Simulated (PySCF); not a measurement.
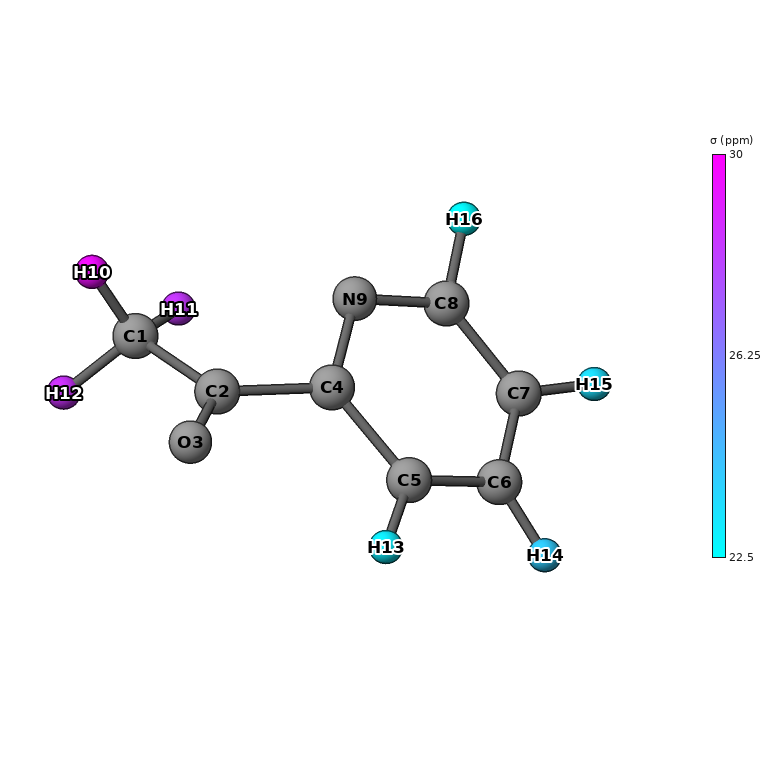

Atoms are coloured by their isotropic NMR shieldings (H only, the others grey). Geometry: a frame of a GFN2-xTB molecular-dynamics simulation, not a minimum. Level of theory: GIAO PBE0/pcSseg-1 NMR shielding, non-relativistic, gas phase (PySCF 2.14.0).

Give the isotropic NMR shieldings of the H atoms atom by atom.

```json
{"atom": "H10", "σ (ppm)": "29.54"}
{"atom": "H11", "σ (ppm)": "28.32"}
{"atom": "H12", "σ (ppm)": "28.50"}
{"atom": "H13", "σ (ppm)": "22.99"}
{"atom": "H14", "σ (ppm)": "23.99"}
{"atom": "H15", "σ (ppm)": "23.41"}
{"atom": "H16", "σ (ppm)": "22.63"}
```

Run time: the PBE0/pcSseg-1 NMR shielding run behind this (16 atoms in its input) took 59 s (wall time) on one thread (processor not recorded).
